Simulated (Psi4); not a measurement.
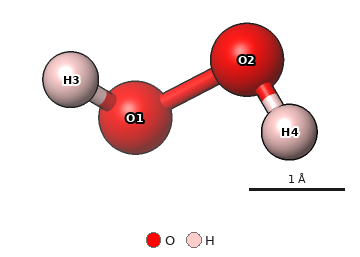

Figure 1. The input geometry (ball-and-stick view, seen at a tilt; atoms are numbered from 1 in the order of the input).

# Run report: H$_{2}$O$_{2}$, property calculation

The run: property calculation of H$_{2}$O$_{2}$, SMILES OO. Method and program: CAM-B3LYP/def2-TZVPD, RKS (Psi4 1.11).

The geometry comes from this level: PBE0-D4/def2-TZVP.

## Input file (h2o2.dat)
```
memory 1600 MB

molecule m {
  0 1
  O     -0.486800    -0.581100     0.030600
  O      0.048300     0.728400     0.206900
  H      0.186400    -1.117000     0.467400
  H      0.252100     0.969800    -0.704900
  symmetry c1
}

set globals {
  basis def2-TZVPD
  puream true
  scf_type df
  dft_radial_points 99
  dft_spherical_points 590
  df_basis_scf def2-universal-jkfit
}

e, wfn = energy("cam-b3lyp", return_wfn=True)
oeprop(wfn, "DIPOLE", "QUADRUPOLE", "MULLIKEN_CHARGES", "LOWDIN_CHARGES")
```

Launched with:
```bash
psi4 -i h2o2.dat -o h2o2.out -n 1
```

## Output
```
Psi4 1.11 release

   => Loading Basis Set <=

    Name: DEF2-TZVPD
    Role: ORBITAL
    Keyword: BASIS

         ---------------------------------------------------------
                                   SCF
                              RKS Reference
                        1 Threads,   1525 MiB Core
         ---------------------------------------------------------

  ==> Geometry <==

    Molecular point group: c1
    Full point group: C1

    Geometry (in Angstrom), charge = 0, multiplicity = 1:

       Center              X                  Y                   Z               Mass
    ------------   -----------------  -----------------  -----------------  -----------------
         O           -0.293541768720    -0.646021863298    -0.074072360157    15.994914619570
         O            0.241558231280     0.663478136702     0.102227639843    15.994914619570
         H            0.379658231280    -1.181921863298     0.362727639843     1.007825032230
         H            0.445358231280     0.904878136702    -0.809572360157     1.007825032230

  Running in c1 symmetry.

  Rotational constants: A =     10.20079  B =      0.91052  C =      0.88068 [cm^-1]
  Rotational constants: A = 305812.07922  B =  27296.64642  C =  26402.17796 [MHz]
  Nuclear repulsion =   37.283118773714371

  Charge       = 0
  Multiplicity = 1
  Electrons    = 18
  Nalpha       = 9
  Nbeta        = 9

  ==> Algorithm <==

  SCF Algorithm Type is DF.
  DIIS enabled.
  MOM disabled.
  Fractional occupation disabled.
  Guess Type is SAD.
  Energy threshold   = 1.00e-06
  Density threshold  = 1.00e-06
  Integral threshold = 1.00e-12

  ==> Primary Basis <==

  Basis Set: DEF2-TZVPD
    Blend: DEF2-TZVPD
    Number of shells: 38
    Number of basis functions: 98
    Number of Cartesian functions: 110
    Spherical Harmonics?: true
    Max angular momentum: 3

  ==> DFT Potential <==

   => LibXC <=

    Version 7.1.2

   => Composite Functional: CAM-B3LYP <=

    CAM-B3LYP Hyb-GGA Exchange-Correlation Functional

    Deriv               =              1
    GGA                 =           TRUE
    Meta                =          FALSE

    Exchange Hybrid     =           TRUE
    MP2 Hybrid          =          FALSE

   => Exchange Functionals <=

    0.3500         Becke 88 [omega = 0.3300]
    0.4600   Short-range recipe for B88 functional - erf [omega = 0.3300]

   => Exact (HF) Exchange <=

    0.4600            HF,LR [omega = 0.3300]
    0.1900               HF

   => Correlation Functionals <=

    0.1900   Vosko, Wilk & Nusair (VWN5)
    0.8100   Lee, Yang & Parr

   => LibXC Density Thresholds  <==

    XC_HYB_GGA_XC_CAM_B3LYP:  1.00E-14

   => Molecular Quadrature <=

    Radial Scheme          =       TREUTLER
    Pruning Scheme         =           NONE
    Nuclear Scheme         =       TREUTLER

    Blocking Scheme        =         OCTREE
    BS radius alpha        =              1
    Pruning alpha          =              1
    Radial Points          =             99
    Spherical Points       =            590
    Total Points           =         228036
    Total Blocks           =           1717
    Max Points             =            256
    Max Functions          =             98
    Weights Tolerance      =       1.00E-15

   => Loading Basis Set <=

    Name: DEF2-UNIVERSAL-JKFIT
    Role: JKFIT
    Keyword: DF_BASIS_SCF

  ==> Integral Setup <==

  DFHelper Memory: AOs need 0.043 GiB; user supplied 0.520 GiB.
  SCF_SUBTYPE=INCORE selected. In-core MEM_DF algorithm will be used.
  Using in-core AOs.

  ==> MemDFJK: Density-Fitted J/K Matrices <==

    J tasked:                   Yes
    K tasked:                   Yes
    wK tasked:                  Yes
    Omega:                3.300E-01
    Memory [MiB]:               532
    Algorithm:                 Core
    Schwarz Cutoff:           1E-12
    Mask sparsity (%):       0.0625
    Fitting Condition:        1E-10

   => Auxiliary Basis Set <=

  Basis Set: DEF2-UNIVERSAL-JKFIT
    Blend: DEF2-UNIVERSAL-JKFIT
    Number of shells: 62
    Number of basis functions: 190
    Number of Cartesian functions: 226
    Spherical Harmonics?: true
    Max angular momentum: 4

  Cached 100.0% of DFT collocation blocks in 0.597 [GiB].

  Minimum eigenvalue in the overlap matrix is 4.1189388111E-04.
  Reciprocal condition number of the overlap matrix is 5.4978850952E-05.
    Using symmetric orthogonalization.

  ==> Pre-Iterations <==

  SCF Guess: Superposition of Atomic Densities via on-the-fly atomic UHF (no occupation information).

   -------------------------
    Irrep   Nso     Nmo
   -------------------------
     A         98      98
   -------------------------
    Total      98      98
   -------------------------

  ==> Iterations <==

                           Total Energy        Delta E     RMS |[F,P]|

   @DF-RKS iter SAD:  -151.02885743354216   -1.51029e+02   0.00000e+00
   @DF-RKS iter   1:  -151.47445100476207   -4.45594e-01   5.23422e-03 DIIS/ADIIS
   @DF-RKS iter   2:  -151.47765120047148   -3.20020e-03   5.42525e-03 DIIS/ADIIS
   @DF-RKS iter   3:  -151.57037318844044   -9.27220e-02   4.29720e-04 DIIS/ADIIS
   @DF-RKS iter   4:  -151.57091646729921   -5.43279e-04   5.67950e-05 DIIS
   @DF-RKS iter   5:  -151.57093499083305   -1.85235e-05   8.13224e-06 DIIS
   @DF-RKS iter   6:  -151.57093545878337   -4.67950e-07   1.56686e-06 DIIS
   @DF-RKS iter   7:  -151.57093549649181   -3.77084e-08   5.43715e-07 DIIS
  Energy and wave function converged.

  ==> Post-Iterations <==

   Electrons on quadrature grid:
      Ntotal   =   17.9999999941 ; deviation = -5.927e-09

    Orbital Energies [Eh]
    ---------------------

    Doubly Occupied:

       1A    -19.268165     2A    -19.268136     3A     -1.221992
       4A     -0.984956     5A     -0.619907     6A     -0.579455
       7A     -0.508190     8A     -0.401278     9A     -0.362465

    Virtual:

      10A      0.029376    11A      0.029801    12A      0.073795
      13A      0.093851    14A      0.117481    15A      0.125122
      16A      0.133642    17A      0.136193    18A      0.164579
      19A      0.201816    20A      0.255319    21A      0.263334
      22A      0.289657    23A      0.292839    24A      0.300321
      25A      0.304898    26A      0.318682    27A      0.445542
      28A      0.455037    29A      0.455927    30A      0.489635
      31A      0.518800    32A      0.523313    33A      0.563177
      34A      0.587706    35A      0.610020    36A      0.631033
      37A      0.720518    38A      0.755392    39A      0.781455
      40A      0.830887    41A      0.883726    42A      0.884797
      43A      0.927002    44A      0.969135    45A      0.995283
      46A      1.224257    47A      1.516960    48A      1.551734
      49A      1.610247    50A      1.634912    51A      1.761762
      52A      1.806514    53A      1.873333    54A      1.929720
      55A      1.967706    56A      2.139322    57A      2.233516
      58A      2.326827    59A      2.387260    60A      2.437443
      61A      2.552469    62A      2.562634    63A      2.731022
      64A      2.879826    65A      2.880137    66A      2.913008
      67A      2.957850    68A      3.183730    69A      3.208791
      70A      3.886099    71A      3.906692    72A      4.210440
      73A      4.840515    74A      4.908310    75A      4.937069
      76A      5.009072    77A      5.140777    78A      5.407573
      79A      5.491811    80A      5.514741    81A      5.557423
      82A      5.924822    83A      5.932674    84A      6.174140
      85A      6.267779    86A      6.476100    87A      6.486621
      88A      6.508684    89A      6.546093    90A      6.570581
      91A      6.805020    92A      6.894439    93A      7.101093
      94A      7.171715    95A      7.349678    96A      8.150112
      97A     43.548113    98A     44.147750

    Final Occupation by Irrep:
              A
    DOCC [     9 ]
    NA   [     9 ]
    NB   [     9 ]

  @DF-RKS Final Energy:  -151.57093549649181

   => Energetics <=

    Nuclear Repulsion Energy =             37.2831187737143708
    One-Electron Energy =                -282.2718078927678107
    Two-Electron Energy =                 106.5477678287449379
    DFT Exchange-Correlation Energy =     -13.1300142061833256
    Empirical Dispersion Energy =           0.0000000000000000
    VV10 Nonlocal Energy =                  0.0000000000000000
    Total Energy =                       -151.5709354964918134

Computation Completed

Properties will be evaluated at   0.000000,   0.000000,   0.000000 [a0]

Properties computed using the SCF density matrix

 Multipole Moments:

 ------------------------------------------------------------------------------------
     Multipole            Electronic (a.u.)      Nuclear  (a.u.)        Total (a.u.)
 ------------------------------------------------------------------------------------

 L = 1.  Multiply by 2.5417464519 to convert [e a0] to [Debye]
 Dipole X            :         -0.1873918            0.7731780            0.5857862
 Dipole Y            :          0.0629366           -0.2596362           -0.1966996
 Dipole Z            :          0.1015029           -0.4187680           -0.3172651
 Magnitude           :                                                    0.6946174

 ------------------------------------------------------------------------------------

	total time  =          6 seconds =       0.10 minutes

Properties will be evaluated at   0.000000,   0.000000,   0.000000 [a0]
OEProp: No title given, name of density matrix used for the following properties is 'SCF density'

 Multipole Moments:

 ------------------------------------------------------------------------------------
     Multipole            Electronic (a.u.)      Nuclear  (a.u.)        Total (a.u.)
 ------------------------------------------------------------------------------------

 L = 1.  Multiply by 2.5417464519 to convert [e a0] to [Debye]
 Dipole X            :         -0.1873918            0.7731780            0.5857862
 Dipole Y            :          0.0629366           -0.2596362           -0.1966996
 Dipole Z            :          0.1015029           -0.4187680           -0.3172651
 Magnitude           :                                                    0.6946174

 L = 2.  Multiply by 1.3450342976 to convert [e a0^2] to [Debye ang]
 Quadrupole XX       :        -14.6038292            5.3516746           -9.2521546
 Quadrupole XY       :        -10.4751059            9.8329006           -0.6422053
 Quadrupole XZ       :         -0.8380649            0.5308777           -0.3071872
 Quadrupole YY       :        -39.8687129           32.4114258           -7.4572870
 Quadrupole YZ       :         -1.2193034           -0.8422525           -2.0615558
 Quadrupole ZZ       :        -11.4249987            3.2656545           -8.1593442
 Traceless XX        :          7.3620177           -8.3245770           -0.9625593
 Traceless YY        :        -17.9028660           18.7351742            0.8323082
 Traceless ZZ        :         10.5408482          -10.4105972            0.1302511

 ------------------------------------------------------------------------------------
  Mulliken Charges: (a.u.)
   Center  Symbol    Alpha    Beta     Spin     Total
       1     O     4.16840  4.16840  0.00000 -0.33679
       2     O     4.16839  4.16839  0.00000 -0.33679
       3     H     0.33161  0.33161  0.00000  0.33679
       4     H     0.33160  0.33160  0.00000  0.33679

   Total alpha =  9.00000, Total beta =  9.00000, Total charge = -0.00000

  Lowdin Charges: (a.u.)
   Center  Symbol    Alpha    Beta     Spin     Total
       1     O     4.04307  4.04307  0.00000 -0.08613
       2     O     4.04307  4.04307  0.00000 -0.08613
       3     H     0.45694  0.45694  0.00000  0.08613
       4     H     0.45693  0.45693  0.00000  0.08613

  Total alpha =  9.00000, Total beta =  9.00000, Total charge = -0.00000

    Psi4 run time: 0:00:06.06
```

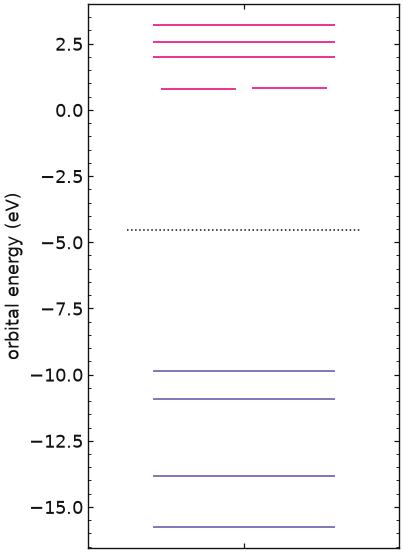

Figure 2. Orbital energies near the frontier; the dotted line parts filled from empty levels, and levels within 0.02 eV of each other stand side by side. Highest filled −9.86 eV, lowest empty 0.80 eV, 10.66 eV apart.

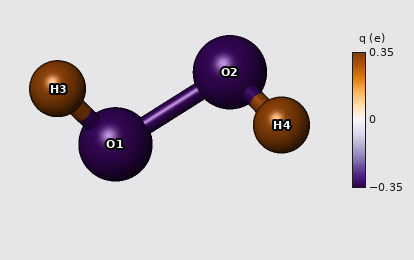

Figure 3. Mulliken charges, as the colour of each atom (ball-and-stick view, seen on its broad side; atoms are numbered from 1 in the order of the input; Mulliken charges depend strongly on the basis). By element: O −0.34 and H +0.34 e.

## Results in brief

```csv
quantity,value
outcome,converged
total energy,−151.570935 hartree
basis functions,98
HOMO,−9.86 eV
LUMO,0.80 eV
dipole moment,1.77 D
hardware,"1 thread of Intel Xeon (Granite Rapids), 12 GiB of memory available, shared host"
wall time,7.5 s
peak memory,0.86 GiB
```
